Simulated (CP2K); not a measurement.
**A workflow on doublet NaCl+**

Aim: a series of 9 runs (UMP2/def2-SVP, MP2/def2-SVPD, UMP2/def2-SVPD, MP2/def2-TZVP, UMP2/def2-TZVP, MP2/def2-TZVPD, UMP2/def2-TZVPD, MP2/def2-QZVP, and more) of ClNa. 

The calculation is run with CP2K 2026.2.

## Step 1: The molecule

NaCl+ has 2 atoms, charge +1, and is taken as a doublet. SMILES of the parent species: `[Na][Cl]`. Geometry: relaxed at PBE0-D4/def2-TZVP. That shape belongs to the parent species and isn't relaxed for this state.

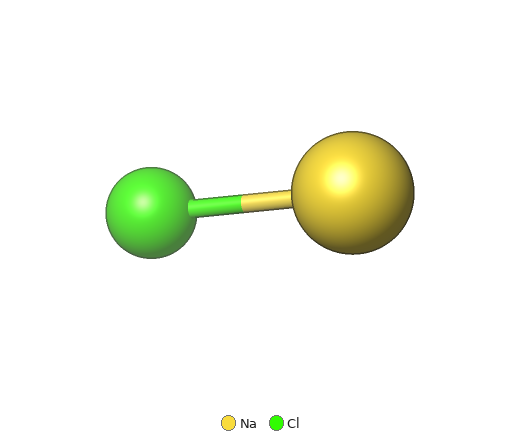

Viewed from a chosen angle; sodium yellow, chlorine green.

## Step 2: The energy at UMP2/def2-SVP (run 1)

Input file molecule.xyz:

```xyz
2

Na    -0.989600     0.304100    -0.517000
Cl     1.019100    -0.364200     0.521000
```

Input file qs.inp:

```
&global
 project_name qs
 run_type ENERGY
 print_level MEDIUM
&end global
&force_eval
 method QS
 &dft
  basis_set_file_name ./def2_svp.basis
  potential_file_name POTENTIAL
  charge 1
  multiplicity 2
  uks T
  &qs
   method GAPW
   eps_default 1.0E-10
  &end qs
  &mgrid
   cutoff 280
   rel_cutoff 50
   ngrids 4
  &end mgrid
  &poisson
   periodic NONE
   poisson_solver WAVELET
  &end poisson
  &scf
   scf_guess ATOMIC
   eps_scf 1.0E-06
   max_scf 40
   &ot
    minimizer DIIS
    preconditioner FULL_ALL
   &end ot
   &outer_scf
    eps_scf 1.0E-06
    max_scf 8
   &end outer_scf
  &end scf
  &xc
   &xc_functional NONE
   &end xc_functional
   &hf
    fraction 1
    &screening
     eps_schwarz 1.0E-09
    &end screening
    &memory
     max_memory 1750
    &end memory
   &end hf
   &wf_correlation
    &mp2
     method DIRECT_CANONICAL
    &end mp2
    memory 1500
   &end wf_correlation
  &end xc
  &print
   &moments
    periodic F
    reference COM
    max_moment 1
   &end moments
   &mo_cubes
    nlumo 1
    nhomo -1
    write_cube F
   &end mo_cubes
   &hirshfeld OFF
   &end hirshfeld
  &end print
 &end dft
 &subsys
  &cell
   abc 12.6 12.6 12.6
   periodic NONE
  &end cell
  &topology
   coord_file_name molecule.xyz
   coord_file_format XYZ
   &center_coordinates
   &end center_coordinates
  &end topology
  &kind Na
   basis_set def2-SVP
   potential ALL
  &end kind
  &kind Cl
   basis_set def2-SVP
   potential ALL
  &end kind
 &end subsys
&end force_eval
```

Run with:

```console
$ OMP_NUM_THREADS=2 cp2k.psmp -i qs.inp -o qs.out
```

What it wrote:

```text
CP2K| version string:                                       CP2K version 2026.2
[...]
 GLOBAL| Method name                                                        CP2K
[...]
 GLOBAL| Run type                                                         ENERGY
[...]
 DFT| Spin unrestricted (spin-polarized) Kohn-Sham calculation               UKS
 DFT| Multiplicity                                                             2
[...]
 DFT| Charge                                                                   1
[...]
 QS| Method:                                                                GAPW
[...]
 QS| Density cutoff [a.u.]:                                                140.0
[...]
 QS| Relative density cutoff [a.u.]:                                        25.0
[...]
                             - Atoms:                                          2
[...]
                             - Spherical basis functions:                     33
[...]
 Number of electrons:                                                         14
[...]
     1 OT DIIS     0.15E+00    1.8     0.25017531      -606.9514068688 -6.07E+02
[...]
    26 OT DIIS     0.15E+00    0.8     0.00000024      -620.9339028403 -6.39E-10
  *** SCF run converged in    26 steps ***
[...]
  Overlap energy of the core charge distribution:               0.00000000000000
  Self energy of the core charge distribution:               -337.41734791938950
  Core Hamiltonian energy:                                   -292.51870185557232
  Hartree energy:                                              46.23788115890737
  Exchange-correlation energy:                                  0.00000000000000
  Hartree-Fock Exchange energy:                               -41.43390372181837
[...]
 HOMO - LUMO gap [eV] :   11.997600
[...]
 ENERGY| Total FORCE_EVAL ( QS ) energy [hartree]           -621.054588572283023
[...]
```

It took 54 s on 2 threads of Arm Neoverse V2, shared host; peak memory 0.92 GiB.

## Step 3: Singlet neutral NaCl: the energy at MP2/def2-SVPD (run 2)

molecule.xyz is that of step 2.

Input file gas.inp:

```
&GLOBAL
  PROJECT_NAME gas
  RUN_TYPE ENERGY
  PRINT_LEVEL MEDIUM
&END GLOBAL

&FORCE_EVAL
  METHOD Quickstep
  &DFT
    BASIS_SET_FILE_NAME ./def2_svpd.basis
    POTENTIAL_FILE_NAME POTENTIAL
    CHARGE 0
    MULTIPLICITY 1
    &QS
      METHOD GAPW
      EPS_DEFAULT 1.0E-10
    &END QS
    ! real-space grids
    &MGRID
      CUTOFF 280
      REL_CUTOFF 50
      NGRIDS 4
    &END MGRID
    ! isolated system
    &POISSON
      PERIODIC NONE
      POISSON_SOLVER WAVELET
    &END POISSON
    ! SCF settings
    &SCF
      SCF_GUESS ATOMIC
      EPS_SCF 1.0E-06
      MAX_SCF 40
      &OT ON
        MINIMIZER DIIS
        PRECONDITIONER FULL_ALL
      &END OT
      &OUTER_SCF
        EPS_SCF 1.0E-06
        MAX_SCF 5
      &END OUTER_SCF
    &END SCF
    ! functional
    &XC
      &XC_FUNCTIONAL NONE
      &END XC_FUNCTIONAL
      ! exact exchange
      &HF
        FRACTION 1
        &SCREENING
          EPS_SCHWARZ 1.0E-09
          SCREEN_ON_INITIAL_P F
        &END SCREENING
        &INTERACTION_POTENTIAL
          POTENTIAL_TYPE COULOMB
        &END INTERACTION_POTENTIAL
        &MEMORY
          MAX_MEMORY 1750
        &END MEMORY
      &END HF
      ! correlation from orbitals
      &WF_CORRELATION
        &MP2
          METHOD DIRECT_CANONICAL
        &END MP2
        MEMORY 1500
      &END WF_CORRELATION
    &END XC
    &PRINT
      &MOMENTS
        PERIODIC F
        REFERENCE COM
        MAX_MOMENT 1
      &END MOMENTS
      &MO_CUBES
        NLUMO 5
        NHOMO -1
        WRITE_CUBE F
      &END MO_CUBES
      &HIRSHFELD OFF
      &END HIRSHFELD
    &END PRINT
  &END DFT
  &SUBSYS
    ! box in angstrom
    &CELL
      ABC [angstrom] 12.6 12.6 12.6
      PERIODIC NONE
    &END CELL
    &TOPOLOGY
      COORD_FILE_NAME molecule.xyz
      COORD_FILE_FORMAT XYZ
      &CENTER_COORDINATES
      &END CENTER_COORDINATES
    &END TOPOLOGY
    &KIND Na
      BASIS_SET def2-SVPD
      POTENTIAL ALL
    &END KIND
    &KIND Cl
      BASIS_SET def2-SVPD
      POTENTIAL ALL
    &END KIND
  &END SUBSYS
&END FORCE_EVAL
```

Run with:

```console
$ OMP_NUM_THREADS=2 cp2k.psmp -i gas.inp > gas.out 2>&1
```

What it wrote:

```text
CP2K| version string:                                       CP2K version 2026.2
[...]
 GLOBAL| Method name                                                        CP2K
[...]
 GLOBAL| Run type                                                         ENERGY
[...]
 DFT| Spin restricted Kohn-Sham (RKS) calculation                            RKS
 DFT| Multiplicity                                                             1
[...]
 DFT| Charge                                                                   0
[...]
 QS| Method:                                                                GAPW
[...]
 QS| Density cutoff [a.u.]:                                                140.0
[...]
 QS| Relative density cutoff [a.u.]:                                        25.0
[...]
                             - Atoms:                                          2
[...]
                             - Spherical basis functions:                     45
[...]
 Number of electrons:                                                         28
[...]
     1 OT DIIS     0.15E+00    2.0     0.50703463      -604.0045497180 -6.04E+02
[...]
     5 OT DIIS     0.15E+00    0.6     0.00000040      -621.2364042493 -3.52E-10
  *** SCF run converged in     5 steps ***
[...]
  Overlap energy of the core charge distribution:               0.00000000000000
  Self energy of the core charge distribution:               -337.41734791938950
  Core Hamiltonian energy:                                   -292.35234713800389
  Hartree energy:                                              45.98589478893665
  Exchange-correlation energy:                                  0.00000000000000
  Hartree-Fock Exchange energy:                               -41.66096219208594
[...]
 HOMO - LUMO gap [eV] :    9.166648
[...]
 ENERGY| Total FORCE_EVAL ( QS ) energy [hartree]           -621.402984839106921
[...]
```

It took 32 s on 2 threads of Arm Neoverse V2, shared host; peak memory 0.88 GiB.

Runs 3 to 5 aren't shown in full; the table further down has their settings and results.

## Step 4: Singlet neutral NaCl: the energy at MP2/def2-TZVPD (run 6)

molecule.xyz is that of step 3.

Input file calc.inp:

```
&GLOBAL
   PROJECT_NAME calc
   RUN_TYPE ENERGY
   PRINT_LEVEL MEDIUM
&END GLOBAL

&FORCE_EVAL
   METHOD QS
   &DFT
      BASIS_SET_FILE_NAME ./def2_tzvpd.basis
      POTENTIAL_FILE_NAME POTENTIAL
      CHARGE 0
      MULTIPLICITY 1
      &QS
         METHOD GAPW
         EPS_DEFAULT 1.0E-10
      &END QS
      &MGRID
         CUTOFF 280
         REL_CUTOFF 50
         NGRIDS 4
      &END MGRID
      &POISSON
         PERIODIC NONE
         POISSON_SOLVER WAVELET
      &END POISSON
      &SCF
         SCF_GUESS ATOMIC
         EPS_SCF 1.0E-06
         MAX_SCF 40
         &OT ON
            MINIMIZER DIIS
            PRECONDITIONER FULL_ALL
         &END OT
         &OUTER_SCF
            EPS_SCF 1.0E-06
            MAX_SCF 5
         &END OUTER_SCF
      &END SCF
      &XC
         &XC_FUNCTIONAL NONE
         &END XC_FUNCTIONAL
         &HF
            FRACTION 1
            &SCREENING
               EPS_SCHWARZ 1.0E-09
               SCREEN_ON_INITIAL_P F
            &END SCREENING
            &INTERACTION_POTENTIAL
               POTENTIAL_TYPE COULOMB
            &END INTERACTION_POTENTIAL
            &MEMORY
               MAX_MEMORY 1750
            &END MEMORY
         &END HF
         &WF_CORRELATION
            &MP2
               METHOD DIRECT_CANONICAL
            &END MP2
            MEMORY 1500
         &END WF_CORRELATION
      &END XC
      &PRINT
         &MOMENTS
            PERIODIC F
            REFERENCE COM
            MAX_MOMENT 1
         &END MOMENTS
         &MO_CUBES
            NLUMO 5
            NHOMO -1
            WRITE_CUBE F
         &END MO_CUBES
         &HIRSHFELD OFF
         &END HIRSHFELD
      &END PRINT
   &END DFT
   &SUBSYS
      &CELL
         ABC [angstrom] 12.6 12.6 12.6
         PERIODIC NONE
      &END CELL
      &TOPOLOGY
         COORD_FILE_NAME molecule.xyz
         COORD_FILE_FORMAT XYZ
         &CENTER_COORDINATES
         &END CENTER_COORDINATES
      &END TOPOLOGY
      &KIND Na
         BASIS_SET def2-TZVPD
         POTENTIAL ALL
      &END KIND
      &KIND Cl
         BASIS_SET def2-TZVPD
         POTENTIAL ALL
      &END KIND
   &END SUBSYS
&END FORCE_EVAL
```

Run with:

```console
$ OMP_NUM_THREADS=2 cp2k.psmp -i calc.inp > calc.out 2>&1
```

What it wrote:

```text
CP2K| version string:                                       CP2K version 2026.2
[...]
 GLOBAL| Method name                                                        CP2K
[...]
 GLOBAL| Run type                                                         ENERGY
[...]
 DFT| Spin restricted Kohn-Sham (RKS) calculation                            RKS
 DFT| Multiplicity                                                             1
[...]
 DFT| Charge                                                                   0
[...]
 QS| Method:                                                                GAPW
[...]
 QS| Density cutoff [a.u.]:                                                140.0
[...]
 QS| Relative density cutoff [a.u.]:                                        25.0
[...]
                             - Atoms:                                          2
[...]
                             - Spherical basis functions:                     81
[...]
 Number of electrons:                                                         28
[...]
     1 OT DIIS     0.15E+00    3.8     0.18580453      -616.2890926973 -6.16E+02
[...]
    12 OT DIIS     0.15E+00    0.7     0.00000056      -621.4408702172 -5.58E-09
  *** SCF run converged in    12 steps ***
[...]
  Overlap energy of the core charge distribution:               0.00000000000000
  Self energy of the core charge distribution:               -337.41734791938950
  Core Hamiltonian energy:                                   -292.44451749327754
  Hartree energy:                                              47.79415144301657
  Exchange-correlation energy:                                  0.00000000000000
  Hartree-Fock Exchange energy:                               -41.69294364589061
[...]
 HOMO - LUMO gap [eV] :    9.157354
[...]
 ENERGY| Total FORCE_EVAL ( QS ) energy [hartree]           -621.905517793040417
[...]
```

It took 44 s on 2 threads of Arm Neoverse V2, shared host; peak memory 0.93 GiB.

Runs 7 to 8 aren't shown in full; the table further down has their settings and results.

## Step 5: A single-point energy at UMP2/def2-QZVP (run 9)

molecule.xyz is that of step 4.

Input file run.inp:

```
&GLOBAL
 PROJECT_NAME run
 RUN_TYPE ENERGY
 PRINT_LEVEL MEDIUM
&END GLOBAL

&FORCE_EVAL
 METHOD QUICKSTEP
 &DFT
  BASIS_SET_FILE_NAME ./def2_qzvp.basis
  POTENTIAL_FILE_NAME POTENTIAL
  CHARGE 1
  MULTIPLICITY 2
  UKS T
  &QS
   METHOD GAPW
   EPS_DEFAULT 1.0E-10
  &END QS
  &MGRID
   CUTOFF 280
   REL_CUTOFF 50
   NGRIDS 4
  &END MGRID
  &POISSON
   PERIODIC NONE
   POISSON_SOLVER WAVELET
  &END POISSON
  &SCF
   SCF_GUESS ATOMIC
   EPS_SCF 1.0E-06
   MAX_SCF 40
   &OT ON
    MINIMIZER DIIS
    PRECONDITIONER FULL_ALL
   &END OT
   &OUTER_SCF
    EPS_SCF 1.0E-06
    MAX_SCF 8
   &END OUTER_SCF
  &END SCF
  &XC
   &XC_FUNCTIONAL NONE
   &END XC_FUNCTIONAL
   &HF
    FRACTION 1
    &SCREENING
     EPS_SCHWARZ 1.0E-09
     SCREEN_ON_INITIAL_P F
    &END SCREENING
    &INTERACTION_POTENTIAL
     POTENTIAL_TYPE COULOMB
    &END INTERACTION_POTENTIAL
    &MEMORY
     MAX_MEMORY 1750
    &END MEMORY
   &END HF
   &WF_CORRELATION
    &MP2
     METHOD DIRECT_CANONICAL
    &END MP2
    MEMORY 1500
   &END WF_CORRELATION
  &END XC
  &PRINT
   &MOMENTS
    PERIODIC F
    REFERENCE COM
    MAX_MOMENT 1
   &END MOMENTS
   &MO_CUBES
    NLUMO 1
    NHOMO -1
    WRITE_CUBE F
   &END MO_CUBES
   &HIRSHFELD OFF
   &END HIRSHFELD
  &END PRINT
 &END DFT
 &SUBSYS
  &CELL
   ABC [angstrom] 12.6 12.6 12.6
   PERIODIC NONE
  &END CELL
  &TOPOLOGY
   COORD_FILE_NAME molecule.xyz
   COORD_FILE_FORMAT XYZ
   &CENTER_COORDINATES
   &END CENTER_COORDINATES
  &END TOPOLOGY
  &KIND Na
   BASIS_SET def2-QZVP
   POTENTIAL ALL
  &END KIND
  &KIND Cl
   BASIS_SET def2-QZVP
   POTENTIAL ALL
  &END KIND
 &END SUBSYS
&END FORCE_EVAL
```

Run with:

```console
$ OMP_NUM_THREADS=2 cp2k.psmp -i run.inp -o run.out
```

What it wrote:

```text
CP2K| version string:                                       CP2K version 2026.2
[...]
 GLOBAL| Method name                                                        CP2K
[...]
 GLOBAL| Run type                                                         ENERGY
[...]
 DFT| Spin unrestricted (spin-polarized) Kohn-Sham calculation               UKS
 DFT| Multiplicity                                                             2
[...]
 DFT| Charge                                                                   1
[...]
 QS| Method:                                                                GAPW
[...]
 QS| Density cutoff [a.u.]:                                                140.0
[...]
 QS| Relative density cutoff [a.u.]:                                        25.0
[...]
                             - Atoms:                                          2
[...]
                             - Spherical basis functions:                    116
[...]
 Number of electrons:                                                         14
[...]
     1 OT DIIS     0.15E+00    9.0     0.19118092      -593.3925486448 -5.93E+02
[...]
    25 OT DIIS     0.15E+00    1.3     0.00000086      -621.1658912491 -2.33E-09
  *** SCF run converged in    25 steps ***
[...]
  Overlap energy of the core charge distribution:               0.00000000000000
  Self energy of the core charge distribution:               -337.41734791938950
  Core Hamiltonian energy:                                   -292.61551822057982
  Hartree energy:                                              48.27865369478099
  Exchange-correlation energy:                                  0.00000000000000
  Hartree-Fock Exchange energy:                               -41.47248653768182
[...]
 HOMO - LUMO gap [eV] :   12.134446
[...]
 ENERGY| Total FORCE_EVAL ( QS ) energy [hartree]           -621.707169489260650
[...]
```

It took 1.8 min on 2 threads of Arm Neoverse V2, shared host; peak memory 1.2 GiB.

## Step 6: The series

```
run            level  outer scf  virtuals after ot  partner    energy (Eh)  HOMO energy (eV)  LUMO energy (eV)  correlation energy (mEh)  wall time
  1    UMP2/def2-SVP          8                  1   cation    -621.054589            -18.78             -6.78                    -120.7       54 s
  2    MP2/def2-SVPD          5                  5     base    -621.402985             -9.61             -0.45                    -166.6       32 s
  3   UMP2/def2-SVPD          8                  1   cation  not converged                 –                 –                         –    4.9 min
  4    MP2/def2-TZVP          5                  5     base    -621.901092             -9.58             -0.44                    -461.5       36 s
  5   UMP2/def2-TZVP          8                  1   cation    -621.564177            -18.85             -6.74                    -418.4       59 s
  6   MP2/def2-TZVPD          5                  5     base    -621.905518             -9.64             -0.48                    -464.6       44 s
  7  UMP2/def2-TZVPD          8                  1   cation    -621.566557            -18.84             -6.75                    -419.9       83 s
  8    MP2/def2-QZVP          5                  5     base    -622.049607             -9.62             -0.49                    -590.2       60 s
  9   UMP2/def2-QZVP          8                  1   cation    -621.707169            -18.85             -6.72                    -541.3    1.8 min
```

Convergence of the dipole moment (of the density that the program reports) of singlet NaCl with the basis set, against the last point:

```
 basis set  from the last (D)  wall time
 def2-SVPD            +0.1782       32 s
 def2-TZVP            -0.0282       36 s
def2-TZVPD            +0.0051       44 s
 def2-QZVP            +0.0000       60 s
```

Convergence of the HOMO energy (Hartree–Fock orbitals) of singlet NaCl with the basis set, against the last point:

```
 basis set  from the last (eV)  wall time
 def2-SVPD             +0.0100       32 s
 def2-TZVP             +0.0421       36 s
def2-TZVPD             -0.0133       44 s
 def2-QZVP             +0.0000       60 s
```

## Step 7: Outcome

| quantity | value |
| --- | --- |
| run 9, UMP2/def2-QZVP: total energy | -621.70717 Eh |
| run 9, UMP2/def2-QZVP: HOMO energy (Hartree–Fock orbitals) (highest over α and β) | -18.85 eV |
| run 9, UMP2/def2-QZVP: LUMO energy (Hartree–Fock orbitals) (lowest over α and β) | -6.72 eV |
| run 9, UMP2/def2-QZVP: correlation energy | -541.3 mEh |
| run 9, UMP2/def2-QZVP: ⟨S²⟩ of the reference determinant | 0.761 |
| vertical ionisation energy (to the doublet cation), MP2/def2-TZVP | 9.168 eV |
| vertical ionisation energy (to the doublet cation), MP2/def2-TZVPD | 9.224 eV |
| vertical ionisation energy (to the doublet cation), MP2/def2-QZVP | 9.318 eV |

For the dipole moment (of the density that the program reports) of singlet NaCl to stay within 0.1 D of the last point, def2-TZVP is the first point of the series from which all later ones do (36 s against 60 s). For the dipole moment (of the density that the program reports) of singlet NaCl to stay within 0.02 D of the last point, def2-TZVPD is the first point of the series from which all later ones do (44 s against 60 s). For the HOMO energy (Hartree–Fock orbitals) of singlet NaCl to stay within 0.02 eV of the last point, def2-TZVPD is the first point of the series from which all later ones do (44 s against 60 s). All runs together took 13 min, the longest 4.9 min. 1 of the 9 runs did not end normally.
